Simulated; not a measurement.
# Relaxation around Ag on the B site in BN

Ag on the B site in BN, a crystal with space group P6₃mc: neutral, in a supercell of 128 atoms. The atoms were relaxed with r²SCAN.

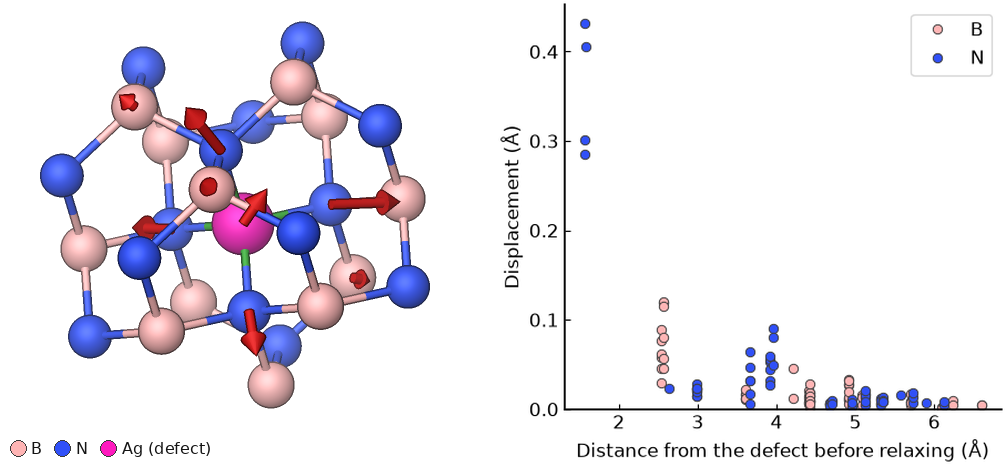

Left: the surroundings of the defect before relaxing, with arrows 3 times as long as the displacements. Right: how far each other atom moves.

The nearest neighbours of the Ag atom are four N. Their distance from it grows from 1.56 to 1.93 Å on average. They don't all do so alike: afterwards they lie between 1.85 and 2.00 Å away. Ag itself leaves the site's centre by 0.23 Å. The largest displacement of another atom is 0.43 Å; beyond 4.9 Å, half the shortest distance between a defect and its periodic image, no atom moves by more than 0.04 Å.

The run (relaxation of atoms, r2SCAN, AgB63N64, 128 atoms, k-mesh 1×1×1, cutoff 500 eV) took 6.3 min on 4 threads of Arm Neoverse V1, shared host.
